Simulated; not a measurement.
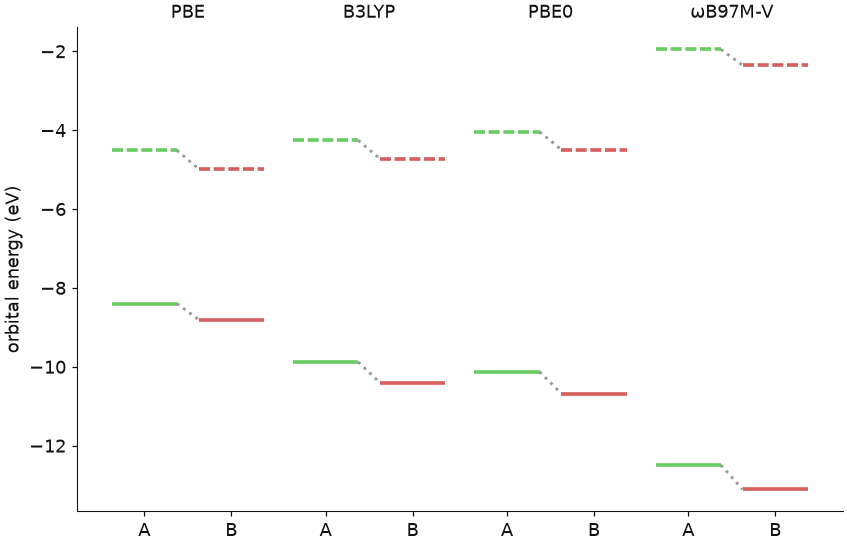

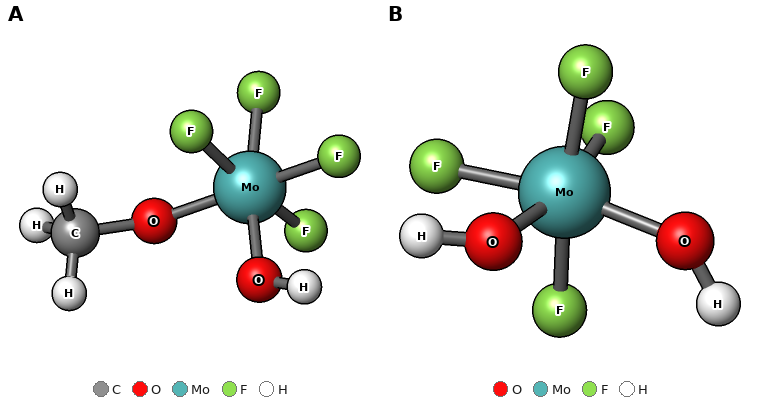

One change: A, CH₄F₄MoO₂ (SMILES C[O][Mo]([OH])([F])([F])([F])[F]), becomes B, MoH₂O₂F₄ (SMILES [OH][Mo]([OH])([F])([F])([F])[F]). CH₃ on O is replaced by H. HOMO (solid) and LUMO (dashed) computed in def2-TZVPP at PBE0-D4/def2-TZVP geometries, both minima by their frequencies, gas phase.

### What does the change do to HOMO and LUMO?

PBE: the HOMO falls by 0.41 eV, the LUMO falls by 0.47 eV, and the separation goes from 3.89 to 3.82 eV. B3LYP: the HOMO falls by 0.53 eV, the LUMO falls by 0.47 eV, and the separation goes from 5.62 to 5.68 eV. PBE0: the HOMO falls by 0.55 eV, the LUMO falls by 0.46 eV, and the separation goes from 6.08 to 6.18 eV. ωB97M-V: the HOMO falls by 0.62 eV, the LUMO falls by 0.40 eV, and the separation goes from 10.54 to 10.76 eV.

### Do the functionals agree on the effect?

They agree on the direction for both levels; the HOMO shift lies between −0.62 and −0.41 eV and the LUMO shift between −0.47 and −0.40 eV, while the separations themselves differ by up to 6.9 eV between functionals.

Known limits of this run: core potentials past krypton.
